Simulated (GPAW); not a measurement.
# A 3-layer slab of Rh(100): converging a work function

How do cutoff, mesh, smearing and the dipole layer change the work function of a 3-layer slab of Rh(100)?

Program: GPAW 26.7.0. Level of theory: GPAW, PAW setups; slab in vacuum. Results are calculated unless marked as measured.

## 1. Set-up

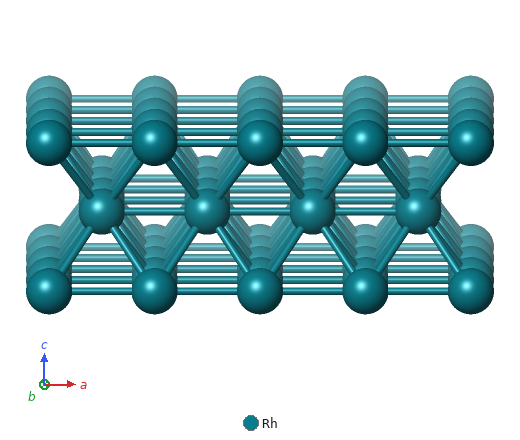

Start, viewed nearly edge on; rhodium blue. 4×4×1 cells are drawn. Some periodic images of atoms are drawn too.

The cell holds 3 atoms: 3 Rh. Its edges and angles: a = 2.687 Å, b = 2.687 Å, c = 21.800 Å, α = 90.0°, β = 90.0°, γ = 90.0°. Vacuum lies along c.

## 2. Relaxing the atoms

Forces are removed first; all later runs use this geometry. The lowest 1 atoms are held at bulk positions and keep their forces.

run.py reads:

```python
import json
import numpy as np
from ase import Atoms
from ase.constraints import FixAtoms
from ase.optimize import BFGS
from gpaw import GPAW, PW

slab = Atoms(
    ['Rh', 'Rh', 'Rh'],
    positions=[
        [0.00000, 0.00000, 9.00000],
        [1.34350, 1.34350, 10.90000],
        [0.00000, 0.00000, 12.80000]],
    cell=[[2.68701, 0.0, 0.0], [0.0, 2.68701, 0.0], [0.0, 0.0, 21.8]],
    pbc=[True, True, False])

slab.calc = GPAW(mode=PW(400), xc='PBE', kpts={'size': (12, 12, 1), 'gamma': True},
                 occupations={'name': 'fermi-dirac', 'width': 0.1}, nbands='140%',
                 convergence={'density': 0.0001}, maxiter=200,
                 poissonsolver={'dipolelayer': 'xy'},
                 symmetry={'tolerance': 1e-3, 'extra_ids': [1, 0, 0]}, txt='slab.txt')
result = {}
slab.set_constraint(FixAtoms([0]))
path = []
opt = BFGS(slab, maxstep=0.2)
opt.attach(lambda: path.append((slab.get_potential_energy(), slab.positions.tolist(), slab.get_forces().tolist())))
result['relaxed'] = bool(opt.run(fmax=0.05, steps=30))
result['path'] = path
energy = slab.get_potential_energy()
fermi = slab.calc.get_fermi_level()
v = slab.calc.get_electrostatic_potential().mean((0, 1)) - fermi
n = slab.calc.get_pseudo_density().mean((0, 1))
L = slab.cell[2, 2]
z = np.arange(len(v)) * L / len(v)
low, high = slab.positions[:, 2].min(), slab.positions[:, 2].max()
below, above = np.interp([low - 6.8, high + 6.8], z, v)
slopes = [np.interp(x, z, np.gradient(v, z)) for x in (low - 6.8, high + 6.8)]
eps = np.array([[slab.calc.get_eigenvalues(k, s) for k in range(len(slab.calc.get_ibz_k_points()))]
                for s in range(slab.calc.get_number_of_spins())]) - fermi
top, bottom = eps[eps < 0].max(), eps[eps > 0].min()
dipole = slab.get_dipole_moment()[2]
print(f'energy {energy:.4f} eV, Fermi level {fermi:.4f} eV, dipole {dipole:.5f} e A')
print(f'potential 6.8 A off the faces, from the Fermi level: lower {below:.4f} eV, upper {above:.4f} eV')
print(f'slope of the potential there: lower {slopes[0]:.5f}, upper {slopes[1]:.5f} eV/A')
print(f'nearest levels on the mesh: {top:.4f} and {bottom:.4f} eV')
print('magnetic moment', round(slab.get_magnetic_moment(), 3))
result.update(energy=energy, fermi=fermi, dipole=dipole, below=below, above=above, slopes=slopes, edges=[top, bottom],
              z=z.tolist(), v=v.tolist(), n=n.tolist(), positions=slab.positions.tolist(),
              forces=slab.get_forces(apply_constraint=False).tolist(), moments=slab.get_magnetic_moments().tolist())
json.dump(result, open('result.json', 'w'))
```

Launch:

```sh
> OMP_NUM_THREADS=1 OPENBLAS_NUM_THREADS=1 python run.py
```

The log of the run:

```text
Step          Energy          fmax
BFGS:    0      -19.828039        0.273701
BFGS:    1      -19.829060        0.248105
BFGS:    2      -19.833935        0.245733
BFGS:    3      -19.834606        0.196134
BFGS:    4      -19.836703        0.032453
energy -19.7548 eV, Fermi level -0.5431 eV, dipole -0.00015 e A
potential 6.8 A off the faces, from the Fermi level: lower 4.9423 eV, upper 4.9451 eV
slope of the potential there: lower -0.00000, upper 0.00001 eV/A
nearest levels on the mesh: -0.0026 and 0.0012 eV
magnetic moment 0.0
```

Run time: 2.4 min. Hardware: 1 thread of Intel Xeon Platinum 8559C (Emerald Rapids), shared host; peak memory 0.21 GiB.

Step by step:

```
step  energy less that of the first step (eV)  largest force (eV/Å)
   1                                   0.0000                0.2737
   2                                  -0.0012                0.2481
   3                                  -0.0076                0.2457
   4                                  -0.0082                0.1961
   5                                  -0.0107                0.0325
```

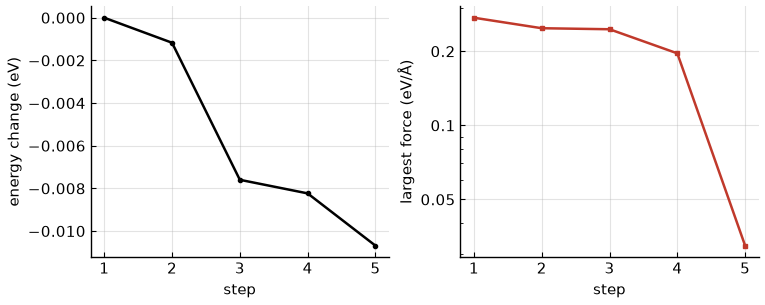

Energy and largest force along the relaxation.

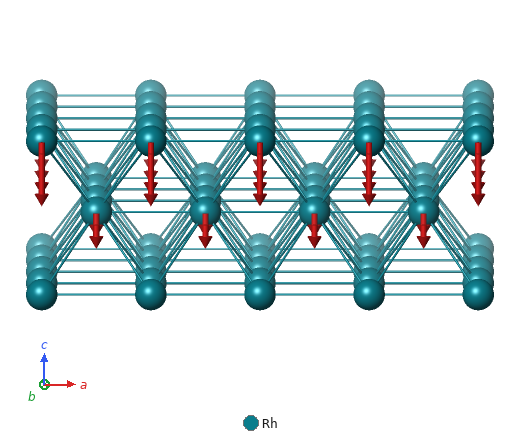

Displacements in the relaxation, exaggerated; the longest in the cell stands for 0.05 Å. 4×4×1 cells are drawn. Some periodic images of atoms are drawn too.

The atoms that moved most (Å):

```
atom     dx     dy      dz  length
 Rh3  0.000  0.000  -0.053   0.053
 Rh2  0.000  0.000  -0.024   0.024
```

The relaxed structure:

```
Rh
1.0
     2.68701    0.00000    0.00000
     0.00000    2.68701    0.00000
     0.00000    0.00000   21.80000
Rh
3
Direct
  0.00000 0.00000 0.41284
  0.50000 0.50000 0.49888
  0.00000 0.00000 0.58471
```

Numbers from this step:

```
dipole along the normal                    : -1.51e-4 e·Å
levels nearest the Fermi level on the mesh : -0.002590, 0.001216 eV from the Fermi level
upper work function                        : 4.945 eV
lower work function                        : 4.942 eV
```

Electrostatic potential energy of an electron (without an applied field's), less the Fermi level, planar mean against z:

```
z (Å)  electrostatic potential energy of an electron (without an applied field's), less the Fermi level, planar mean (eV)
    0                                                                                                                4.94
    2                                                                                                                4.94
    4                                                                                                                4.94
    6                                                                                                                4.92
    8                                                                                                                1.02
   10                                                                                                               -3.41
   12                                                                                                               -4.55
   14                                                                                                                2.95
   16                                                                                                                4.93
   18                                                                                                                4.95
   20                                                                                                                4.95
```

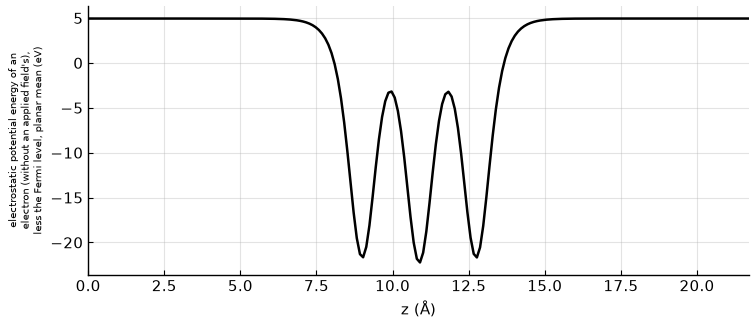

Electrostatic potential energy of an electron (without an applied field's), less the Fermi level, planar mean against z.

The pseudo valence density, planar mean oscillates, so the rows of the table below give means over windows of 1 Å about each position, cut where the curve ends. Its maxima inside the range that stand out by 2 % of the span (Å: e/Å³): 8.9: 2.20, 10.8: 2.19, 12.7: 2.18. Its minima: 10.0: 0.433, 11.8: 0.436.

Table of pseudo valence density, planar mean by z; means over each step:

```
z (Å)  pseudo valence density, planar mean (e/Å³)
    5                                      8.2e-5
    6                                     0.00108
    7                                      0.0145
    8                                       0.241
    9                                        1.57
   10                                       0.634
   11                                        1.53
   12                                       0.720
   13                                        1.40
   14                                       0.114
   15                                     0.00747
   16                                      5.6e-4
   17                                      4.3e-5
```

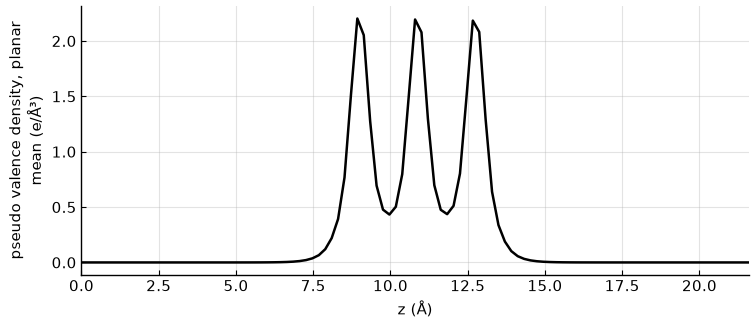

Pseudo valence density, planar mean against z.

The relaxation lowered the energy of the cell by 0.0107 eV (energies extrapolated to zero smearing; the optimiser's log prints free energies). The largest force left on a free atom is 0.032 eV/Å.

## 3. The slab's potential

With the geometry fixed, the planar mean of the potential gives the vacuum level on each side.

run.py, as its differences from that of step 2:

```diff
@@ -3,4 +3,2 @@
 from ase import Atoms
-from ase.constraints import FixAtoms
-from ase.optimize import BFGS
 from gpaw import GPAW, PW
@@ -11,4 +9,4 @@
         [0.00000, 0.00000, 9.00000],
-        [1.34350, 1.34350, 10.90000],
-        [0.00000, 0.00000, 12.80000]],
+        [1.34350, 1.34350, 10.87569],
+        [-0.00000, 0.00000, 12.74665]],
     cell=[[2.68701, 0.0, 0.0], [0.0, 2.68701, 0.0], [0.0, 0.0, 21.8]],
@@ -18,12 +16,6 @@
                  occupations={'name': 'fermi-dirac', 'width': 0.1}, nbands='140%',
-                 convergence={'density': 0.0001}, maxiter=200,
+                 convergence={'density': 1e-05}, maxiter=200,
                  poissonsolver={'dipolelayer': 'xy'},
-                 symmetry={'tolerance': 1e-3, 'extra_ids': [1, 0, 0]}, txt='slab.txt')
+                 symmetry={'tolerance': 1e-3}, txt='slab.txt')
 result = {}
-slab.set_constraint(FixAtoms([0]))
-path = []
-opt = BFGS(slab, maxstep=0.2)
-opt.attach(lambda: path.append((slab.get_potential_energy(), slab.positions.tolist(), slab.get_forces().tolist())))
-result['relaxed'] = bool(opt.run(fmax=0.05, steps=30))
-result['path'] = path
 energy = slab.get_potential_energy()
```

The log of the run:

```text
energy -19.7548 eV, Fermi level -0.5431 eV, dipole -0.00010 e A
potential 6.8 A off the faces, from the Fermi level: lower 4.9422 eV, upper 4.9450 eV
slope of the potential there: lower -0.00001, upper 0.00002 eV/A
nearest levels on the mesh: -0.0026 and 0.0012 eV
magnetic moment 0.0
```

The job ended after 42 s (1 thread; peak memory 0.2 GiB).

Numbers from this step:

```yaml
dipole_along_the_normal: -1.00e-4 e·Å
levels_nearest_the_fermi_level_on_the_mesh: -0.002582, 0.001216 eV from the Fermi level
```

The electrostatic potential energy of an electron (without an applied field's), less the Fermi level, planar mean by z:

```
z (Å)  electrostatic potential energy of an electron (without an applied field's), less the Fermi level, planar mean (eV)
    0                                                                                                                4.94
    2                                                                                                                4.94
    4                                                                                                                4.94
    6                                                                                                                4.92
    8                                                                                                                1.02
   10                                                                                                               -3.41
   12                                                                                                               -4.55
   14                                                                                                                2.95
   16                                                                                                                4.93
   18                                                                                                                4.94
   20                                                                                                                4.95
```

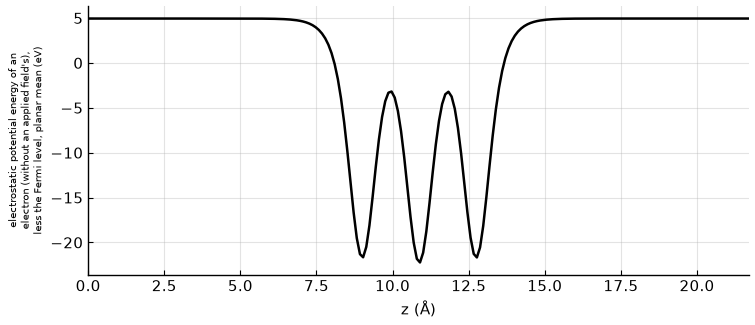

Electrostatic potential energy of an electron (without an applied field's), less the Fermi level, planar mean against z.

The pseudo valence density, planar mean oscillates, so the rows of the table below give means over windows of 2 Å about each position, cut where the curve ends. Its maxima inside the range that stand out by 2 % of the span (Å: e/Å³): 8.9: 2.20, 10.8: 2.19, 12.7: 2.18. Its minima: 10.0: 0.433, 11.8: 0.436.

Pseudo valence density, planar mean against z; means over each step:

```
z (Å)  pseudo valence density, planar mean (e/Å³)
    4                                      1.2e-5
    6                                     0.00212
    8                                       0.517
   10                                        1.17
   12                                        1.15
   14                                       0.279
   16                                     0.00109
   18                                      6.3e-6
```

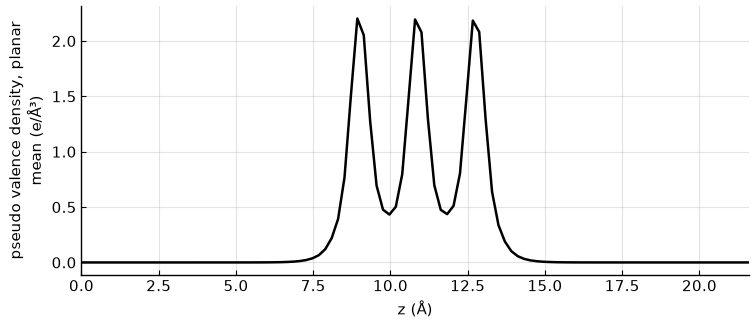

Pseudo valence density, planar mean against z.

Force by atom:

```
atom  x (eV/Å)  y (eV/Å)  z (eV/Å)    size
 Rh1    0.0000    0.0000    0.0611  0.0611
 Rh2    0.0000    0.0000   -0.0315  0.0315
 Rh3    0.0000    0.0000   -0.0316  0.0316
```

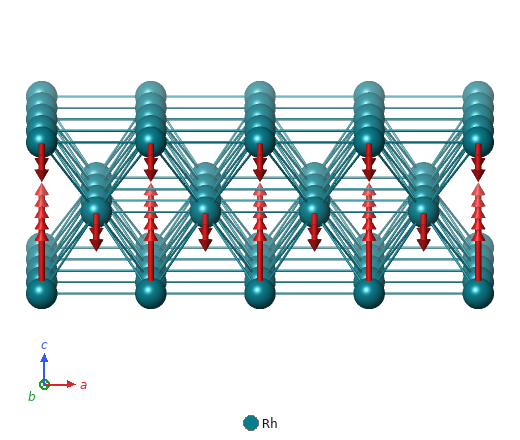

Force as arrows, the longest 0.0611 eV/Å. 4×4×1 cells are drawn. Some periodic images of atoms are drawn too.

The potential is flat to 2.4e-5 eV/Å where it is read, so the vacuum is wide enough.

## 4. Cutoff 200

The cutoff limits how sharply the smooth valence waves can vary, which tells mostly near the atoms.

run.py, as its differences from that of step 3:

```diff
@@ -14,3 +14,3 @@
 
-slab.calc = GPAW(mode=PW(400), xc='PBE', kpts={'size': (12, 12, 1), 'gamma': True},
+slab.calc = GPAW(mode=PW(200), xc='PBE', kpts={'size': (12, 12, 1), 'gamma': True},
                  occupations={'name': 'fermi-dirac', 'width': 0.1}, nbands='140%',
```

The log of the run:

```text
energy -18.1224 eV, Fermi level -0.5409 eV, dipole -0.00025 e A
potential 6.8 A off the faces, from the Fermi level: lower 4.9768 eV, upper 4.9762 eV
slope of the potential there: lower -0.00231, upper 0.00322 eV/A
nearest levels on the mesh: -0.0405 and 0.0016 eV
magnetic moment 0.0
```

It took 21 s on 1 thread; peak memory 0.14 GiB.

The run finished. A setting was moved off its sound value on purpose, so it serves as a test and not as the result.

The fault put into the input: a cutoff under that of the base run: the energy of the cell lies 1.6 eV from the base value (ecut = 200).

Side by side:

```
                quantity  this run  sound run  difference
upper work function (eV)    4.9762     4.9450      0.0312
lower work function (eV)    4.9768     4.9422      0.0345
```

The two runs differ clearly in the lower work function: 4.98 eV against 4.94 eV.

## 5. Cutoff 300

The cutoff limits how sharply the smooth valence waves can vary, which tells mostly near the atoms.

run.py, as its differences from that of step 4:

```diff
@@ -14,3 +14,3 @@
 
-slab.calc = GPAW(mode=PW(200), xc='PBE', kpts={'size': (12, 12, 1), 'gamma': True},
+slab.calc = GPAW(mode=PW(300), xc='PBE', kpts={'size': (12, 12, 1), 'gamma': True},
                  occupations={'name': 'fermi-dirac', 'width': 0.1}, nbands='140%',
```

The log of the run:

```text
energy -19.0189 eV, Fermi level -0.5422 eV, dipole -0.00011 e A
potential 6.8 A off the faces, from the Fermi level: lower 4.9573 eV, upper 4.9593 eV
slope of the potential there: lower -0.00035, upper 0.00015 eV/A
nearest levels on the mesh: -0.0351 and 0.0027 eV
magnetic moment 0.0
```

It took 28 s on 1 thread; peak memory 0.17 GiB.

The run finished. A setting was moved off its sound value on purpose, so it serves as a test and not as the result.

The fault put into the input: a cutoff under that of the base run: the energy of the cell lies 0.74 eV from the base value (ecut = 300).

Side by side:

```
                quantity  this run  sound run  difference
upper work function (eV)    4.9593     4.9450      0.0143
lower work function (eV)    4.9573     4.9422      0.0151
```

(Continued in part 2 of 2.)

[Logs are printed without paths, hosts, clocks, repeated set-up lines and the standing remarks that a program may print on its own settings, such as how far it seeks lower states.]

[Hosts, paths, dates, database ids (printed as entryN), source tags and the programs' standing remarks are cut or masked in the printed files.]
